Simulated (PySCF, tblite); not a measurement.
# C4H12AsB: a rotation path, then NMR shifts on frames, part 2 of 2

tblite 0.8.0 and PySCF 2.14.0. Atoms count from 0. The steps go on from the part before.

## 5. NMR shieldings: image 4, PBE0/pcSseg-1

Job settings and geometry (Å):

```
{"job": {"kind": "nmr", "xc": "PBE0", "basis": "pcSseg-1", "pop": false}, "charge": 0, "multiplicity": 1}
C      2.571200    -0.994600     1.216000
B      2.196700     0.529800     1.264900
As     0.317500     1.184700     1.084100
C     -0.301400     0.026200    -0.428700
C     -1.542200     0.594400    -1.136500
C     -2.740100    -0.342400    -1.049200
H      3.585500    -1.184900     0.868800
H      1.893000    -1.615300     0.630600
H      2.525500    -1.374100     2.240400
H      3.043600     1.298500     1.539100
H      0.707600     2.342800     0.197000
H     -0.527700    -0.960400    -0.013100
H      0.518900    -0.111000    -1.137200
H     -1.822300     1.556700    -0.692500
H     -1.316200     0.780200    -2.188900
H     -3.012600    -0.508500    -0.007700
H     -2.507600    -1.301500    -1.508600
H     -3.598000     0.086000    -1.563600
```

Level: GIAO PBE0/pcSseg-1 NMR shielding, non-relativistic, gas phase.

Standard output:

```text
coarse grid: 62896 points
cycle   1  E = -2419.5269359146  dE = -5.907e-01  |g| = 7.828e-01  |ddm| = 3.636e+00
cycle   2  E = -2419.5149809925  dE =  1.195e-02  |g| = 6.712e-01  |ddm| = 8.205e-01
cycle   3  E = -2419.5849003542  dE = -6.992e-02  |g| = 1.268e-01  |ddm| = 5.679e-01
cycle   4  E = -2419.5887170858  dE = -3.817e-03  |g| = 3.466e-02  |ddm| = 1.675e-01
cycle   5  E = -2419.5890450911  dE = -3.280e-04  |g| = 8.583e-03  |ddm| = 3.899e-02
cycle   6  E = -2419.5890643070  dE = -1.922e-05  |g| = 1.280e-03  |ddm| = 9.385e-03
cycle   7  E = -2419.5890647683  dE = -4.613e-07  |g| = 6.153e-04  |ddm| = 2.488e-03
final grid: 133584 points
cycle   8  E = -2419.5891180382  dE = -1.305e-08  |g| = 8.208e-04  |ddm| = 2.688e-03
cycle   9  E = -2419.5891178886  dE =  1.496e-07  |g| = 1.098e-03  |ddm| = 2.152e-03
cycle  10  E = -2419.5891182370  dE = -3.484e-07  |g| = 6.476e-05  |ddm| = 1.211e-03
cycle  11  E = -2419.5891182381  dE = -1.086e-09  |g| = 9.830e-06  |ddm| = 6.178e-05
cycle  12  E = -2419.5891182381  dE = -1.000e-11  |g| = 4.952e-06  |ddm| = 1.460e-05
converged SCF energy = -2419.5891182381

GIAO shielding tensors (ppm)
atom      isotropic    diamagn.    paramagn.     s11        s22        s33       span
  0 C      169.072     252.602     -83.530    139.545    175.632    192.038     52.493
  1 B       -7.396     190.247    -197.642   -117.439    -30.000    125.251    242.690
  2 As    1559.576    2877.946   -1318.370   1347.764   1534.064   1796.900    449.136
  3 C      165.483     250.446     -84.963    137.049    160.991    198.410     61.361
  4 C      161.602     246.080     -84.478    144.744    159.434    180.626     35.882
  5 C      167.831     246.050     -78.218    148.109    168.690    186.695     38.585
  6 H       29.975      28.283       1.692     26.206     27.479     36.241     10.034
  7 H       29.754      33.829      -4.075     24.932     30.619     33.710      8.778
  8 H       30.926      28.643       2.283     26.144     29.269     37.364     11.221
  9 H       21.888      29.309      -7.421     13.052     25.616     26.997     13.946
 10 H       28.030      30.922      -2.891     20.432     25.374     38.285     17.853
 11 H       30.634      34.455      -3.821     24.785     31.479     35.639     10.854
 12 H       29.092      33.973      -4.882     23.045     29.728     34.503     11.458
 13 H       30.302      31.285      -0.983     23.813     32.555     34.537     10.724
 14 H       29.960      30.753      -0.793     24.617     28.961     36.303     11.686
 15 H       30.488      29.771       0.717     26.275     29.737     35.452      9.177
 16 H       30.705      29.381       1.324     26.576     28.832     36.708     10.132
 17 H       30.580      27.026       3.554     25.627     27.428     38.684     13.058
```

It took 80 s on 1 thread, shared host.

This run: δ C4 25.3, C3 21.4, C5 19.1, C0 17.9, H9 9.83, H10 3.69 ppm.

## 6. NMR shieldings: image 6, PBE0/pcSseg-1

Job settings and geometry (Å):

```
{"job": {"kind": "nmr", "xc": "PBE0", "basis": "pcSseg-1", "pop": false}, "charge": 0, "multiplicity": 1}
C      2.605800    -0.971600     1.170500
B      2.057500     0.485000     1.380800
As     0.133600     0.969600     1.126700
C     -0.236500    -0.024500    -0.573800
C     -1.471700     0.502000    -1.308300
C     -2.746600    -0.204000    -0.868400
H      3.658000    -1.008800     0.892800
H      2.047200    -1.572900     0.453500
H      2.528100    -1.489400     2.130500
H      2.792600     1.290900     1.821400
H      0.468300     2.266700     0.426900
H     -0.373500    -1.081900    -0.327500
H      0.643000     0.046000    -1.219300
H     -1.576700     1.578300    -1.127700
H     -1.348900     0.361600    -2.385400
H     -2.901800    -0.070300     0.202500
H     -2.679200    -1.269400    -1.083200
H     -3.608200     0.199000    -1.396900
```

Method: GIAO PBE0/pcSseg-1 NMR shielding, non-relativistic, gas phase.

Standard output:

```text
coarse grid: 62896 points
cycle   1  E = -2419.5291518177  dE = -5.874e-01  |g| = 7.837e-01  |ddm| = 3.635e+00
cycle   2  E = -2419.5173636592  dE =  1.179e-02  |g| = 6.716e-01  |ddm| = 8.212e-01
cycle   3  E = -2419.5875491211  dE = -7.019e-02  |g| = 1.253e-01  |ddm| = 5.638e-01
cycle   4  E = -2419.5912513273  dE = -3.702e-03  |g| = 3.526e-02  |ddm| = 1.625e-01
cycle   5  E = -2419.5915894880  dE = -3.382e-04  |g| = 8.395e-03  |ddm| = 3.851e-02
cycle   6  E = -2419.5916079712  dE = -1.848e-05  |g| = 1.270e-03  |ddm| = 9.277e-03
cycle   7  E = -2419.5916084255  dE = -4.543e-07  |g| = 6.032e-04  |ddm| = 2.441e-03
final grid: 133584 points
cycle   8  E = -2419.5915963548  dE = -1.504e-08  |g| = 7.660e-04  |ddm| = 2.278e-03
cycle   9  E = -2419.5915962240  dE =  1.308e-07  |g| = 1.022e-03  |ddm| = 1.930e-03
cycle  10  E = -2419.5915965242  dE = -3.002e-07  |g| = 5.912e-05  |ddm| = 1.114e-03
cycle  11  E = -2419.5915965251  dE = -8.686e-10  |g| = 1.043e-05  |ddm| = 5.586e-05
converged SCF energy = -2419.5915965251

GIAO shielding tensors (ppm)
atom      isotropic    diamagn.    paramagn.     s11        s22        s33       span
  0 C      169.080     252.540     -83.459    139.711    175.598    191.933     52.222
  1 B       -7.985     190.342    -198.327   -118.981    -29.897    124.923    243.903
  2 As    1556.296    2878.065   -1321.769   1373.573   1517.983   1777.333    403.760
  3 C      163.113     250.544     -87.431    141.296    154.950    193.094     51.798
  4 C      160.188     246.374     -86.185    148.207    157.177    175.182     26.975
  5 C      169.298     246.306     -77.008    150.902    171.233    185.760     34.858
  6 H       29.954      28.196       1.758     26.177     27.448     36.236     10.060
  7 H       29.732      33.661      -3.929     24.924     30.683     33.589      8.665
  8 H       30.908      28.708       2.200     26.145     29.254     37.326     11.181
  9 H       21.807      29.402      -7.596     12.903     25.563     26.954     14.050
 10 H       28.143      31.064      -2.921     20.524     25.303     38.601     18.077
 11 H       30.531      34.165      -3.634     25.029     30.655     35.909     10.880
 12 H       29.029      33.828      -4.798     22.462     29.645     34.980     12.517
 13 H       30.416      31.392      -0.976     24.863     31.123     35.263     10.400
 14 H       29.818      30.393      -0.575     24.076     28.580     36.798     12.722
 15 H       30.218      29.950       0.269     25.466     30.559     34.630      9.163
 16 H       30.793      29.463       1.330     26.612     28.798     36.970     10.358
 17 H       30.524      27.159       3.365     25.776     27.372     38.424     12.648
```

It took 75 s on 1 thread, shared host.

In short: δ C4 26.7, C3 23.8, C0 17.8, C5 17.6, H9 9.91, H10 3.57 ppm.

## 7. Shielding tensors: image 8, PBE0/pcSseg-1

Job settings and geometry (Å):

```
{"job": {"kind": "nmr", "xc": "PBE0", "basis": "pcSseg-1", "pop": false}, "charge": 0, "multiplicity": 1}
C      2.666900    -0.915600     1.095600
B      1.925400     0.415500     1.478300
As    -0.024200     0.708500     1.163700
C     -0.198200    -0.104300    -0.659800
C     -1.422500     0.369400    -1.435000
C     -2.726900    -0.004400    -0.744900
H      3.733700    -0.785500     0.919100
H      2.244400    -1.445000     0.240900
H      2.583200    -1.593000     1.950300
H      2.523900     1.214100     2.100400
H      0.163100     2.122700     0.667900
H     -0.249100    -1.190100    -0.529300
H      0.704200     0.115100    -1.238100
H     -1.377500     1.456800    -1.550900
H     -1.405000    -0.068600    -2.438200
H     -2.780700     0.477600     0.233000
H     -2.787900    -1.081400    -0.600800
H     -3.581400     0.314600    -1.337300
```

Method: GIAO PBE0/pcSseg-1 NMR shielding, non-relativistic, gas phase.

Standard output:

```text
coarse grid: 62896 points
cycle   1  E = -2419.5311312863  dE = -5.783e-01  |g| = 7.848e-01  |ddm| = 3.638e+00
cycle   2  E = -2419.5193105883  dE =  1.182e-02  |g| = 6.734e-01  |ddm| = 8.239e-01
cycle   3  E = -2419.5898014384  dE = -7.049e-02  |g| = 1.248e-01  |ddm| = 5.640e-01
cycle   4  E = -2419.5934662771  dE = -3.665e-03  |g| = 3.540e-02  |ddm| = 1.614e-01
cycle   5  E = -2419.5938072942  dE = -3.410e-04  |g| = 8.187e-03  |ddm| = 3.840e-02
cycle   6  E = -2419.5938248915  dE = -1.760e-05  |g| = 1.271e-03  |ddm| = 9.156e-03
cycle   7  E = -2419.5938253495  dE = -4.579e-07  |g| = 5.958e-04  |ddm| = 2.454e-03
final grid: 133584 points
cycle   8  E = -2419.5938381122  dE =  2.052e-08  |g| = 7.868e-04  |ddm| = 2.089e-03
cycle   9  E = -2419.5938379657  dE =  1.466e-07  |g| = 1.069e-03  |ddm| = 2.027e-03
cycle  10  E = -2419.5938382919  dE = -3.263e-07  |g| = 5.372e-05  |ddm| = 1.158e-03
cycle  11  E = -2419.5938382927  dE = -7.312e-10  |g| = 9.425e-06  |ddm| = 5.386e-05
converged SCF energy = -2419.5938382927

GIAO shielding tensors (ppm)
atom      isotropic    diamagn.    paramagn.     s11        s22        s33       span
  0 C      169.435     252.412     -82.976    140.056    175.583    192.667     52.611
  1 B       -7.913     190.249    -198.162   -120.698    -28.608    125.565    246.263
  2 As    1581.780    2878.485   -1296.706   1456.169   1520.079   1769.091    312.923
  3 C      160.684     250.790     -90.106    138.122    156.815    187.113     48.991
  4 C      159.859     246.204     -86.345    153.882    154.825    170.870     16.988
  5 C      169.983     247.274     -77.291    156.795    169.222    183.933     27.138
  6 H       29.942      28.079       1.863     26.108     27.435     36.284     10.176
  7 H       29.683      33.414      -3.731     24.819     30.750     33.481      8.662
  8 H       30.879      28.786       2.093     26.130     29.238     37.269     11.139
  9 H       21.778      29.467      -7.689     12.836     25.534     26.963     14.128
 10 H       28.250      31.152      -2.902     20.687     25.194     38.870     18.183
 11 H       30.187      33.809      -3.622     24.659     29.748     36.155     11.497
 12 H       29.000      33.641      -4.641     22.382     29.393     35.226     12.844
 13 H       30.430      31.182      -0.752     25.849     29.311     36.131     10.282
 14 H       29.720      29.996      -0.276     23.973     28.178     37.009     13.036
 15 H       29.939      30.210      -0.271     24.107     31.677     34.033      9.926
 16 H       30.936      29.862       1.074     26.887     28.937     36.985     10.098
 17 H       30.514      27.380       3.135     25.990     27.340     38.213     12.223
```

Wall time 78 s (1 thread, shared host).

This run: δ C4 27.1, C3 26.2, C0 17.5, C5 16.9, H9 9.94, H10 3.47 ppm.

## 8. Side by side: NMR shifts

Shifts (ppm) of some atoms, chosen among heavy atoms and hydrogens apart, with basis size and wall time:

| frame | C4 | C3 | C5 | H14 | H15 | B1 | As2 | functions | time |
| --- | --- | --- | --- | --- | --- | --- | --- | --- | --- |
| image 0 | 28.5 | 26.0 | 19.5 | 1.31 | 1.04 | 107.5 | 424 | 186 | 1.8 min |
| image 2 | 26.9 | 23.4 | 19.7 | 1.57 | 1.06 | 107.3 | 417 | 186 | 74 s |
| image 4 | 25.3 | 21.4 | 19.1 | 1.76 | 1.23 | 107.5 | 429 | 186 | 80 s |
| image 6 | 26.7 | 23.8 | 17.6 | 1.90 | 1.50 | 108.1 | 432 | 186 | 75 s |
| image 8 | 27.1 | 26.2 | 16.9 | 2.00 | 1.78 | 108.0 | 407 | 186 | 78 s |

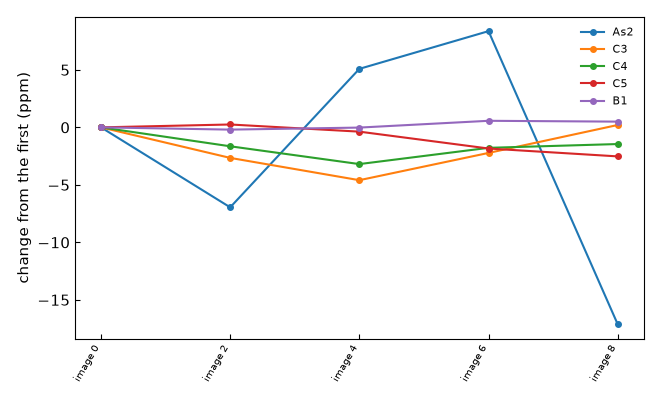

How five of the tabulated atoms move from run to run.

## 9. What came out

The summary covers parts 1 to 2.

| quantity | value |
| --- | --- |
| barrier | 0.123 eV (2.8 kcal/mol) at image 4 |
| end to end (GFN2-xTB) | -0.019 eV |
| 13C shifts against TMS (PBE0/pcSseg-1, image 0) | 28.5, 26.0, 19.5, 17.7 ppm |
| 1H shifts against TMS (PBE0/pcSseg-1, image 0) | 9.88, 3.63, 2.15, 2.05, 1.76, 1.74, 1.56, 1.39, 1.31, 1.04, 0.96, 0.84 ppm |
| 11B shifts against BF3·OEt2 (PBE0/pcSseg-1, image 0) | 107.5 ppm |
| 75As shifts against AsH3 (PBE0/pcSseg-1, image 0) | 424 ppm |
| surface potential, least and greatest | -0.79 V and 0.86 V |
| range of the shift of As2 | 407 to 432 ppm |

In words: Along the band the dihedral turns by 117°, and the top (dihedral -119°) lies 2.8 kcal/mol above the start (GFN2-xTB, rough), so at room temperature this motion is fast. Ends this close can change order at a higher level. The top was not checked by a frequency run. Shifts at one fixed geometry are not the observed spectrum, which averages over the motion. In the first frame run (image 0): Shielding is most anisotropic at As2 (span 352 ppm, paramagnetic term -1313 ppm). At PBE0/pcSseg-1, counted by nearest atom on the grid, the HOMO lies on As2 59 %; B1 15 %, the LUMO on B1 54 %; H9 13 %. Across the 5 runs the shift of As2 moves most, between 407 (image 8) and 432 ppm (image 6). Spin-orbit coupling is left out, which matters for shieldings and couplings at and beside the heavy atoms.
